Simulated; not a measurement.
# States layer by layer in 1T-GeTe₂ under 1T-VSeTe

The density of states of 1T-GeTe₂ under 1T-VSeTe, projected onto the atoms of each layer (PBE+U-D4, 18 × 18 k-points in the plane). Symbols along the top name the layers, the dashed line is the Fermi level. The brightest or darkest 1 % of values share one colour.

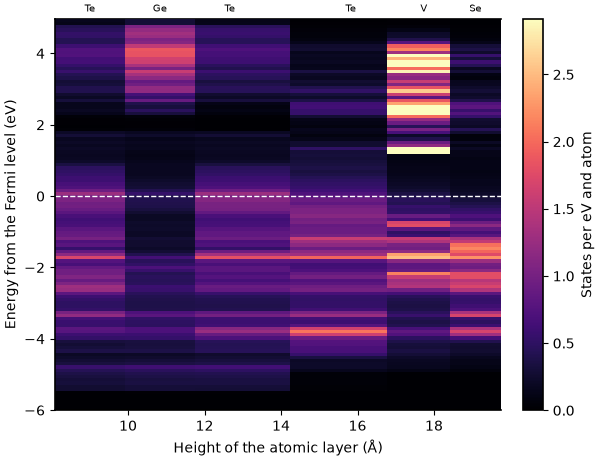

Within 1 eV of the Fermi level the Te layers at 9.0, 12.7 and 15.8 Å have the most states, 0.74 per eV and atom, and the Ge layer at 10.8 Å the fewest, 0.28. Spin–orbit coupling is left out. Both sheets share one cell in the plane, so at least one of them is strained.

Unless a measurement is named, the values are calculated.

Measured cost: 11 min on 4 threads of Arm Neoverse V1, shared host (SCF, bands and DOS, PBE+U-D4, spin-polarised, VGeTe3Se, 6 atoms, k-mesh 18×18×1, cutoff 420 eV).
